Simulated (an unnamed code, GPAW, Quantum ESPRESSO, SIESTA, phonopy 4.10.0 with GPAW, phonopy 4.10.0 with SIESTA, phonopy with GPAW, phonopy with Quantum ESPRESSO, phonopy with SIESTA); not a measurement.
# KSrCl3 (Pm-3m): frozen phonons in the unit cell, part 2 of 2

Wanted: relaxed cell and Γ modes of KSrCl3 (Pm-3m), from more than one program.

Quantum ESPRESSO 7.5; DFT LDA, plane waves, GBRV ultrasoft pseudopotentials (first level; the others are named where they enter).

So far, highest optical zone-centre mode (no LO-TO term) (cm⁻¹): step 5 (force constants by phonopy, Quantum ESPRESSO LDA (own cell)) 278.

The structure was built from a prototype and need not be the compound's stable phase.

## 7. Force constants by phonopy, GPAW LDA

Level of this step: DFT LDA, scalar-relativistic, plane waves, GPAW PAW setups (phonopy 4.10.0 with GPAW).

phonons.py reads:

```python
import numpy as np
import phonopy

ph = phonopy.load('phonopy_disp.yaml', produce_fc=False, is_nac=False)
f = np.load('forces.npy')
ph.forces = f - f.mean(axis=1, keepdims=True)
ph.produce_force_constants()
ph.symmetrize_force_constants()
ph.run_qpoints([[0, 0, 0]])
print('THz', np.round(ph.qpoints.frequencies[0], 3))
ph.set_irreps([0, 0, 0], degeneracy_tolerance=0.05)
ph.show_irreps()
```

Launch:

```console
$ python phonons.py
```

Output:

```text
THz [-2.263 -2.263 -2.263 -1.514 -1.514 -1.514 -0.    -0.    -0.     2.054
  2.054  2.054  8.436  8.436  8.436]

-------------------------------
  Irreducible representations
-------------------------------
q-point: [0. 0. 0.]
Point group: m-3m
Point group at q-point: m-3m

Original rotation matrices:

     1         2         3         4         5         6
 --------  --------  --------  --------  --------  --------
  1  0  0  -1  0  0   0 -1  0   0  1  0  -1  0  0   1  0  0
  0  1  0   0 -1  0   1  0  0  -1  0  0   0 -1  0   0  1  0
  0  0  1   0  0 -1   0  0  1   0  0 -1   0  0  1   0  0 -1

     7         8         9        10        11        12
 --------  --------  --------  --------  --------  --------
  0  1  0   0 -1  0   1  0  0  -1  0  0   0 -1  0   0  1  0
 -1  0  0   1  0  0   0 -1  0   0  1  0  -1  0  0   1  0  0
  0  0  1   0  0 -1   0  0 -1   0  0  1   0  0 -1   0  0  1

    13        14        15        16        17        18
 --------  --------  --------  --------  --------  --------
 -1  0  0   1  0  0   0  1  0   0 -1  0   0  0  1   0  0 -1
  0  1  0   0 -1  0   1  0  0  -1  0  0   1  0  0  -1  0  0
  0  0 -1   0  0  1   0  0 -1   0  0  1   0  1  0   0 -1  0

    19        20        21        22        23        24
 --------  --------  --------  --------  --------  --------
  0  0  1   0  0 -1   0  0  1   0  0 -1   0  0  1   0  0 -1
  0 -1  0   0  1  0  -1  0  0   1  0  0   0  1  0   0 -1  0
  1  0  0  -1  0  0   0 -1  0   0  1  0  -1  0  0   1  0  0

    25        26        27        28        29        30
 --------  --------  --------  --------  --------  --------
  0  0 -1   0  0  1   0  0 -1   0  0  1   0  0 -1   0  0  1
  1  0  0  -1  0  0   0 -1  0   0  1  0  -1  0  0   1  0  0
  0 -1  0   0  1  0  -1  0  0   1  0  0   0  1  0   0 -1  0

    31        32        33        34        35        36
 --------  --------  --------  --------  --------  --------
  0  0 -1   0  0  1   0  1  0   0 -1  0   1  0  0  -1  0  0
[...]
37        38        39        40        41        42
 --------  --------  --------  --------  --------  --------
[...]
43        44        45        46        47        48
 --------  --------  --------  --------  --------  --------
[...]
Transformation matrix:

 1.000  0.000  0.000
 0.000  1.000  0.000
 0.000  0.000  1.000

Rotation matrices after transformation matrix:

     E         i        C4        S4       C4^2       sgh
 --------  --------  --------  --------  --------  --------
[...]
C4        S4       C4^2       sgh       C2        sgd
 --------  --------  --------  --------  --------  --------
[...]
C4^2       sgh       C2        sgd       C3        S6
 --------  --------  --------  --------  --------  --------
[...]
C2        sgd       C3        S6        C4        S4
 --------  --------  --------  --------  --------  --------
[...]
C3        S6        C2        sgd       C3        S6
 --------  --------  --------  --------  --------  --------
[...]
C4        S4        C3        S6        C4        S4
 --------  --------  --------  --------  --------  --------
[...]
0  1  0   0 -1  0   0  0  1   0  0 -1   0  0  1   0  0 -1
  1  0  0  -1  0  0   1  0  0  -1  0  0   0 -1  0   0  1  0

    C3        S6        C2        sgd       C3        S6
 --------  --------  --------  --------  --------  --------
  0 -1  0   0  1  0  -1  0  0   1  0  0   0 -1  0   0  1  0
  0  0  1   0  0 -1   0  0  1   0  0 -1   0  0 -1   0  0  1
 -1  0  0   1  0  0   0  1  0   0 -1  0   1  0  0  -1  0  0

    C2        sgd       C3        S6        C4        S4
 --------  --------  --------  --------  --------  --------
 -1  0  0   1  0  0   0  1  0   0 -1  0   1  0  0  -1  0  0
  0  0 -1   0  0  1   0  0 -1   0  0  1   0  0 -1   0  0  1
  0 -1  0   0  1  0  -1  0  0   1  0  0   0  1  0   0 -1  0

Character table:

  1 (  -2.263): T1u
    ( 3,   0.0) ( 3, 180.0) ( 1,   0.0) ( 1, 180.0) ( 1, 180.0) ( 1,   0.0)
    ( 1,   0.0) ( 1, 180.0) ( 1, 180.0) ( 1,   0.0) ( 1, 180.0) ( 1,   0.0)
    ( 1, 180.0) ( 1,   0.0) ( 1, 180.0) ( 1,   0.0) ( 0,   0.0) ( 0,   0.0)
    ( 1, 180.0) ( 1,   0.0) ( 0,   0.0) ( 0,   0.0) ( 1,   0.0) ( 1, 180.0)
    ( 0,   0.0) ( 0,   0.0) ( 1, 180.0) ( 1,   0.0) ( 0,   0.0) ( 0,   0.0)
    ( 1,   0.0) ( 1, 180.0) ( 0,   0.0) ( 0,   0.0) ( 1,   0.0) ( 1, 180.0)
    ( 0,   0.0) ( 0,   0.0) ( 1, 180.0) ( 1,   0.0) ( 0,   0.0) ( 0,   0.0)
    ( 1, 180.0) ( 1,   0.0) ( 0,   0.0) ( 0,   0.0) ( 1,   0.0) ( 1, 180.0)

  4 (  -1.514): T2u
    ( 3,   0.0) ( 3, 180.0) ( 1, 180.0) ( 1,   0.0) ( 1, 180.0) ( 1,   0.0)
    ( 1, 180.0) ( 1,   0.0) ( 1, 180.0) ( 1,   0.0) ( 1,   0.0) ( 1, 180.0)
    ( 1, 180.0) ( 1,   0.0) ( 1,   0.0) ( 1, 180.0) ( 0,   0.0) ( 0,   0.0)
    ( 1,   0.0) ( 1, 180.0) ( 0,   0.0) ( 0,   0.0) ( 1, 180.0) ( 1,   0.0)
    ( 0,   0.0) ( 0,   0.0) ( 1,   0.0) ( 1, 180.0) ( 0,   0.0) ( 0,   0.0)
    ( 1, 180.0) ( 1,   0.0) ( 0,   0.0) ( 0,   0.0) ( 1, 180.0) ( 1,   0.0)
    ( 0,   0.0) ( 0,   0.0) ( 1,   0.0) ( 1, 180.0) ( 0,   0.0) ( 0,   0.0)
    ( 1,   0.0) ( 1, 180.0) ( 0,   0.0) ( 0,   0.0) ( 1, 180.0) ( 1,   0.0)

  7 (   0.000): T1u
[...]
10 (   2.054): T1u
[...]
13 (   8.436): T1u
    ( 3,   0.0) ( 3, 180.0) ( 1,   0.0) ( 1, 180.0) ( 1, 180.0) ( 1,   0.0)
    ( 1,   0.0) ( 1, 180.0) ( 1, 180.0) ( 1,   0.0) ( 1, 180.0) ( 1,   0.0)
    ( 1, 180.0) ( 1,   0.0) ( 1, 180.0) ( 1,   0.0) ( 0,   0.0) ( 0,   0.0)
    ( 1, 180.0) ( 1,   0.0) ( 0,   0.0) ( 0,   0.0) ( 1,   0.0) ( 1, 180.0)
    ( 0,   0.0) ( 0,   0.0) ( 1, 180.0) ( 1,   0.0) ( 0,   0.0) ( 0,   0.0)
    ( 1,   0.0) ( 1, 180.0) ( 0,   0.0) ( 0,   0.0) ( 1,   0.0) ( 1, 180.0)
    ( 0,   0.0) ( 0,   0.0) ( 1, 180.0) ( 1,   0.0) ( 0,   0.0) ( 0,   0.0)
    ( 1, 180.0) ( 1,   0.0) ( 0,   0.0) ( 0,   0.0) ( 1,   0.0) ( 1, 180.0)
```

Worked out from the results:

* highest optical zone-centre mode (no LO-TO term): 281.4 cm⁻¹
* lowest optical zone-centre mode: -75.48 cm⁻¹

No LO-TO term; unit eigenvectors of the mass-weighted matrix. Modes at Γ, with each element's share of the kinetic energy (negative means imaginary):

```tsv
mode	frequency (cm⁻¹)	symmetry	K %	Sr %	Cl %
1	-75.5	T1u	63	0	36
2	-75.5	T1u	63	0	36
3	-75.5	T1u	63	0	36
4	-50.5	T2u	0	0	100
5	-50.5	T2u	0	0	100
6	-50.5	T2u	0	0	100
7	0.0	T1u	17	38	46
8	0.0	T1u	17	38	46
9	0.0	T1u	17	38	46
10	68.5	T1u	20	38	42
11	68.5	T1u	20	38	42
12	68.5	T1u	20	38	42
13	281.4	T1u	0	24	76
14	281.4	T1u	0	24	76
15	281.4	T1u	0	24	76
```

The highest optical mode goes from 278 cm⁻¹ in the first level to 281 cm⁻¹ in the same cell.

## 8. The two compared: Quantum ESPRESSO LDA GBRV ultrasoft 40 (own cell) and GPAW LDA 500

Both runs label their modes, so like is set beside like.

Worked out from the results:

```yaml
root_mean_square_difference: 2.31 cm⁻¹
largest_difference: 3.87 cm⁻¹
```

Optical modes, paired by symmetry label. Frequencies side by side, by row:

```tsv
q (reciprocal lattice)	mode	Quantum ESPRESSO LDA GBRV ultrasoft 40 (own cell) (cm⁻¹)	GPAW LDA 500 (cm⁻¹)
0 0 0	1	-74.73	-75.48
0 0 0	2	-74.73	-75.48
0 0 0	3	-74.73	-75.48
0 0 0	4	-48.35	-50.49
0 0 0	5	-48.35	-50.49
0 0 0	6	-48.35	-50.49
0 0 0	10	69.63	68.52
0 0 0	11	69.63	68.52
0 0 0	12	69.63	68.52
0 0 0	13	277.5	281.4
0 0 0	14	277.5	281.4
0 0 0	15	277.5	281.4
```

The largest difference on the solved modes is 3.9 cm⁻¹, 1.4 % of the first level's highest frequency, on a mode that goes from 278 to 281 cm⁻¹.

## 9. Displaced cells, SIESTA LDA DZP

Strictly confined atomic orbitals (DZP) keep the basis small; forces then carry an error of the basis and a ripple from the real-space grid.

This step: DFT LDA, numerical atomic orbitals (DZP), PseudoDojo norm-conserving pseudopotentials converted to PSML (SIESTA 5.4.2).

forces.py reads:

```python
import os
import numpy as np
from ase.io import read, write
from ase.units import Rydberg
from ase.calculators.siesta import Siesta
from ase.calculators.siesta.parameters import Species
from glob import glob

def calculator(label):
    return Siesta(label='siesta', directory=label, command='mpirun -n 4 siesta < PREFIX.fdf > PREFIX.out', xc='PW92', basis_set='DZP',
                  energy_shift=0.02 * Rydberg, mesh_cutoff=800 * Rydberg, spin='non-polarized', pseudo_path=os.path.abspath('pseudo'), symlink_pseudos=True,
                  species=[Species(symbol=e, basis_set='DZP', pseudopotential=e + '.psml') for e in ['K', 'Sr', 'Cl']],
                  fdf_arguments={'kgrid.MonkhorstPack': ['4 0 0 0.0', '0 4 0 0.0', '0 0 4 0.0'], 'SCF.DM.Tolerance': 1e-6, 'MaxSCFIterations': 200, 'SCF.MustConverge': True,
                                 'ElectronicTemperature': '0.01 eV', 'SCF.Mixer.Weight': 0.2, 'SCF.Mixer.History': 8, 'Diag.ParallelOverK': True,
                                 'Grid.CellSampling': ['0.5 0.5 0.0', '0.5 0.0 0.5', '0.0 0.5 0.5']})

forces = []
for name in sorted(glob('POSCAR-*')):
    atoms = read(name, format='vasp')
    atoms.calc = calculator(name.replace('POSCAR', 'disp'))
    forces.append(atoms.get_forces())
    print(name, 'energy', round(atoms.get_potential_energy(), 6), 'eV  largest force', round(float(abs(forces[-1]).max()), 5), 'eV/A', flush=True)
np.save('forces.npy', np.array(forces))
```

POSCAR reads:

```
K  Sr Cl
 1.0000000000000000
     5.4836095999999968    0.0000000000000000    0.0000000000000000
     0.0000000000000000    5.4836095999999968    0.0000000000000000
     0.0000000000000000    0.0000000000000000    5.4836095999999968
 K   Sr  Cl 
   1   1   3
Direct
  0.0000000000000000  0.0000000000000000  0.0000000000000000
  0.5000000000000000  0.5000000000000000  0.5000000000000000
  0.5000000000000000  0.5000000000000000  0.0000000000000000
  0.5000000000000000  0.0000000000000000  0.5000000000000000
  0.0000000000000000  0.5000000000000000  0.5000000000000000
```

displace.py reads:

```python
import phonopy
from phonopy.interface.calculator import read_crystal_structure, write_supercells_with_displacements

cell, info = read_crystal_structure('POSCAR', interface_mode='vasp')
ph = phonopy.Phonopy(cell, supercell_matrix=[1, 1, 1], primitive_matrix='P')
ph.generate_displacements(distance=0.03)
write_supercells_with_displacements('vasp', ph.supercell, ph.supercells_with_displacements)
ph.save('phonopy_disp.yaml')
print(len(ph.supercells_with_displacements), 'displaced supercells of', len(ph.supercell), 'atoms')
```

Launch:

```console
$ python displace.py
$ python forces.py
```

Output:

```text
POSCAR-001 energy -3088.429365 eV  largest force 0.01759 eV/A
POSCAR-002 energy -3088.424968 eV  largest force 0.29879 eV/A
POSCAR-003 energy -3088.427067 eV  largest force 0.22527 eV/A
```

Numbers from this step:

| Item | Value |
| --- | --- |
| net force left over, by displaced cell | 4.00e-5, 8.00e-5, 7.30e-4 eV/Å |

The largest force components lie between 0.018 and 0.30 eV/Å.

## 10. From forces to phonons, SIESTA LDA DZP

phonons.py is that of step 7.

Launch:

```console
$ python phonons.py
```

Output:

```text
THz [-1.446 -1.446 -1.446 -1.43  -1.43  -1.43  -0.    -0.     0.     2.552
  2.552  2.552  9.915  9.915  9.915]

-------------------------------
  Irreducible representations
-------------------------------
q-point: [0. 0. 0.]
Point group: m-3m
Point group at q-point: m-3m

Original rotation matrices:

     1         2         3         4         5         6
 --------  --------  --------  --------  --------  --------
  1  0  0  -1  0  0   0 -1  0   0  1  0  -1  0  0   1  0  0
  0  1  0   0 -1  0   1  0  0  -1  0  0   0 -1  0   0  1  0
  0  0  1   0  0 -1   0  0  1   0  0 -1   0  0  1   0  0 -1

     7         8         9        10        11        12
 --------  --------  --------  --------  --------  --------
[...]
13        14        15        16        17        18
 --------  --------  --------  --------  --------  --------
[...]
37        38        39        40        41        42
[...]
43        44        45        46        47        48
[...]
Transformation matrix:

 1.000  0.000  0.000
 0.000  1.000  0.000
[...]
C2        sgd       C3        S6        C4        S4
[...]
C3        S6        C2        sgd       C3        S6
[...]
C4        S4        C3        S6        C4        S4
[...]
C3        S6        C2        sgd       C3        S6
 --------  --------  --------  --------  --------  --------
[...]
C2        sgd       C3        S6        C4        S4
 --------  --------  --------  --------  --------  --------
[...]
0  0 -1   0  0  1   0  0 -1   0  0  1   0  0 -1   0  0  1
  0 -1  0   0  1  0  -1  0  0   1  0  0   0  1  0   0 -1  0

Character table:

  1 (  -1.446): Not found. Try adjusting tolerance value in IRREPS.
    ( 6,   0.0) ( 6, 180.0) ( 0,   0.0) ( 0,   0.0) ( 2, 180.0) ( 2,   0.0)
    ( 0,   0.0) ( 0,   0.0) ( 2, 180.0) ( 2,   0.0) ( 0,   0.0) ( 0,   0.0)
    ( 2, 180.0) ( 2,   0.0) ( 0,   0.0) ( 0,   0.0) ( 0,   0.0) ( 0,   0.0)
[...]
7 (  -0.000): T1u
[...]
10 (   2.552): T1u
[...]
13 (   9.915): T1u
[...]
( 0,   0.0) ( 0,   0.0) ( 1, 180.0) ( 1,   0.0) ( 0,   0.0) ( 0,   0.0)
    ( 1, 180.0) ( 1,   0.0) ( 0,   0.0) ( 0,   0.0) ( 1,   0.0) ( 1, 180.0)
```

Worked out from the results:

* highest optical zone-centre mode (no LO-TO term): 330.7 cm⁻¹
* lowest optical zone-centre mode: -48.24 cm⁻¹

No LO-TO term; unit eigenvectors of the mass-weighted matrix. Modes at Γ, with each element's share of the kinetic energy (negative means imaginary):

```tsv
mode	frequency (cm⁻¹)	K %	Sr %	Cl %
1	-48.2	0	0	100
2	-48.2	0	0	100
3	-48.2	0	0	100
4	-47.7	50	2	48
5	-47.7	50	2	48
6	-47.7	50	2	48
7	0.0	17	38	46
8	0.0	17	38	46
9	0.0	17	38	46
10	85.1	33	35	32
11	85.1	33	35	32
12	85.1	33	35	32
13	330.7	0	26	74
14	330.7	0	26	74
15	330.7	0	26	74
```

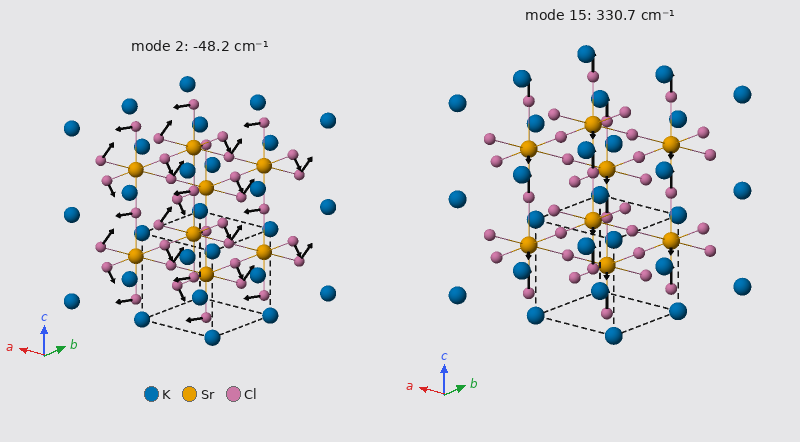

Displacement patterns of modes 2 and 15 at Γ; arrows are exaggerated. 2×2×2 cells are drawn. Some periodic images of atoms are drawn too.

The highest optical mode goes from 278 cm⁻¹ in the first level to 331 cm⁻¹ in the same cell.

## 11. The two compared: Quantum ESPRESSO LDA GBRV ultrasoft 40 (own cell) and SIESTA LDA DZP

Modes are paired by rank here, not by symmetry.

Numbers from this step:

```yaml
root_mean_square_difference: 30.71 cm⁻¹
largest_difference: 53.2 cm⁻¹
```

Mode numbers are those of the first run; the acoustic modes at Γ are left out. Frequencies side by side, by row:

```tsv
q (reciprocal lattice)	mode	Quantum ESPRESSO LDA GBRV ultrasoft 40 (own cell) (cm⁻¹)	SIESTA LDA DZP (cm⁻¹)
0 0 0	1	-74.73	-48.24
0 0 0	2	-74.73	-48.24
0 0 0	3	-74.73	-48.24
0 0 0	4	-48.35	-47.69
0 0 0	5	-48.35	-47.69
0 0 0	6	-48.35	-47.69
0 0 0	10	69.63	85.12
0 0 0	11	69.63	85.12
0 0 0	12	69.63	85.12
0 0 0	13	277.5	330.7
0 0 0	14	277.5	330.7
0 0 0	15	277.5	330.7
```

The largest difference on the solved modes is 53.2 cm⁻¹, 19 % of the first level's highest frequency, between 278 and 331 cm⁻¹ as paired by rank.

## 12. The ladder

Results are set side by side.

Optical modes at the zone centre, no LO-TO term. Levels:

```tsv
level	volume (Å³/atom)	highest (cm⁻¹)	median (cm⁻¹)	lowest optical (cm⁻¹)	imaginary modes
Quantum ESPRESSO LDA GBRV ultrasoft 40 (own cell)	32.98	277.5	10.6	-74.7	6
GPAW LDA 500	32.98	281.4	9	-75.5	6
SIESTA LDA DZP	32.98	330.7	18.7	-48.2	6
```

The highest mode spans 277.5 to 330.7 cm⁻¹ over the rows.

## 13. Summary of results

```yaml
space_group_after_relaxation: Pm-3m
highest_and_lowest_optical_mode_quantum_espresso_lda_gbrv_ultrasoft_40_own_cell: 278 and -75 cm⁻¹
highest_and_lowest_optical_mode_gpaw_lda_500: 281 and -76 cm⁻¹
highest_and_lowest_optical_mode_siesta_lda_dzp: 331 and -48 cm⁻¹
highest_optical_zone_centre_mode_no_lo_to_term_first_level: 277.5 cm⁻¹
```

**Reading.** With Quantum ESPRESSO LDA the optical modes of KSrCl3 at the zone centre run from 75i to 278 cm⁻¹, so the structure is a saddle point at this level. Without the LO-TO term the highest polar mode is the transverse one. In the first level's cell, GPAW LDA 500 misses Quantum ESPRESSO LDA GBRV ultrasoft 40 by 0.83 %, and SIESTA LDA DZP, the farthest, misses it by 11 % of its highest frequency (root mean square). GPAW LDA 500 and SIESTA LDA DZP stand 11 % apart by the same measure. Imaginary modes count as negative numbers here; near zero a small change of the force constants moves a frequency far, so these shares overstate differences in soft modes and another measure could rank the levels otherwise. Where modes are paired by rank, a crossing of modes can hide larger changes than these shares show. Every level has imaginary modes at the zone centre, so this structure is a saddle point. No LO-TO term was added to the displaced-cell results, so polar modes near Γ lack their splitting. These are harmonic frequencies at zero temperature: anharmonic shifts and linewidths and thermal expansion are left out. The unnamed code's run uses PAW files made for PBE under another functional. The structure is a hypothetical one, built on a prototype.

[Host names and launcher messages were left out of these logs when they were recorded.]

[Logs are printed without paths, hosts, clocks, repeated set-up lines and the standing remarks that a program may print on its own settings, such as how far it seeks lower states.]

[Hosts, paths, dates, database ids (printed as entryN), source tags and the programs' standing remarks are cut or masked in the printed files.]
